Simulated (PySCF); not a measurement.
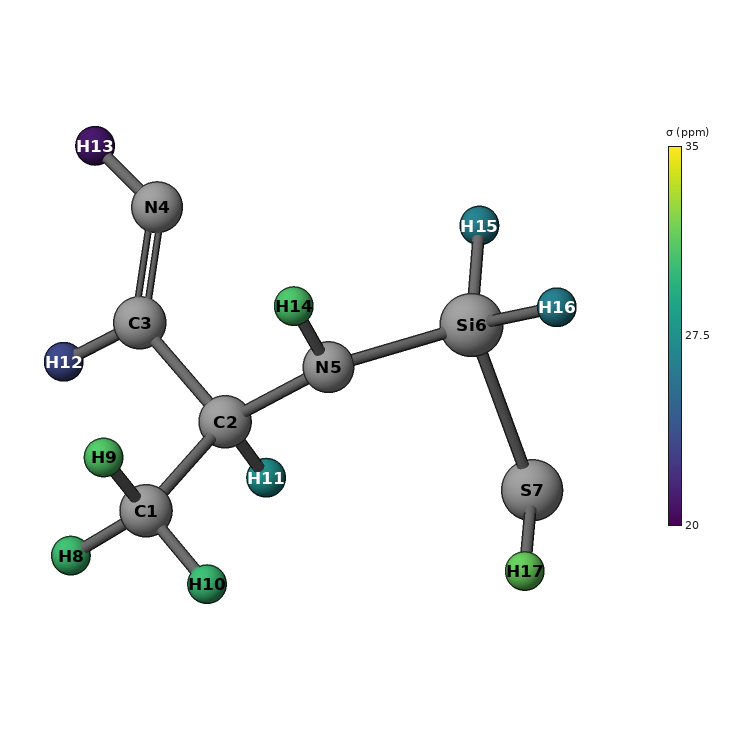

Atoms are coloured by their isotropic NMR shieldings (H only, the others grey). The computed structure is the end point of a GFN2-xTB optimisation. No frequency run is at hand to confirm it as a minimum. Properties computed with GIAO PBE0/pcSseg-1 NMR shielding, non-relativistic, gas phase (PySCF 2.14.0).

List the isotropic NMR shieldings of the H atoms.

```tsv
atom	σ (ppm)
H8	30.38
H9	31.01
H10	30.28
H11	27.51
H12	23.31
H13	21.00
H14	30.81
H15	26.54
H16	26.43
H17	31.52
```

The geometry is semi-empirical. Around Si such bond lengths and angles can be off by a tenth of an ångström or more and by several degrees, and values that hang on the shape move with them.

The PBE0/pcSseg-1 NMR shielding run behind this (17 atoms in its input) took 67 s (wall time) on one thread of Arm Neoverse N1, with a peak memory of 0.83 GiB. The host was shared, so the time is rough.
